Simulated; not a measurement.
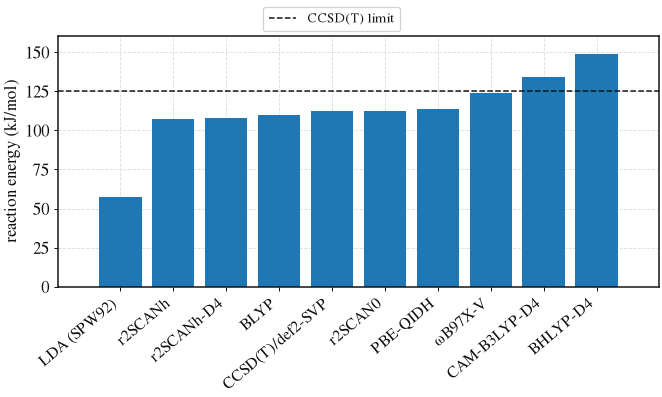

Electronic reaction energy of CH₅FOSSi (CO[SiH](F)S) + BH₃ (B) → BSiH₄SF (B[SiH](F)S) + CH₄O (CO) (SMILES in brackets) at several levels (functionals in def2-TZVPP unless a basis is named), isolated molecules at PBE0-D4 triple-zeta geometries, minima by their frequencies, no zero-point or thermal terms. The line is frozen-core CCSD(T) at the basis limit (MP2 extrapolated from triple and quadruple zeta, plus CCSD(T) less MP2 in a smaller set). PBE-QIDH holds a correlation term that converges slowly with the basis, so part of the distance to the limit is basis error. No dispersion term is added to r2SCANh, BLYP, r2SCAN0 and PBE-QIDH. The distance of CCSD(T)/def2-SVP to the limit includes basis error.

Q: What range do the values span, the line included?

A: From 57.1 kJ/mol (LDA (SPW92)) to 148.7 kJ/mol (BHLYP-D4).

Q: What do zero-point energy and temperature add?

A: Zero-point change 10.8 kJ/mol; at 298.15 K and 1 bar the CCSD(T) limit plus thermal terms gives an enthalpy of reaction of 132.0 and a free energy of 132.2 kJ/mol (harmonic PBE0-D4 modes, ideal gas).

Note: one conformer of each flexible molecule.
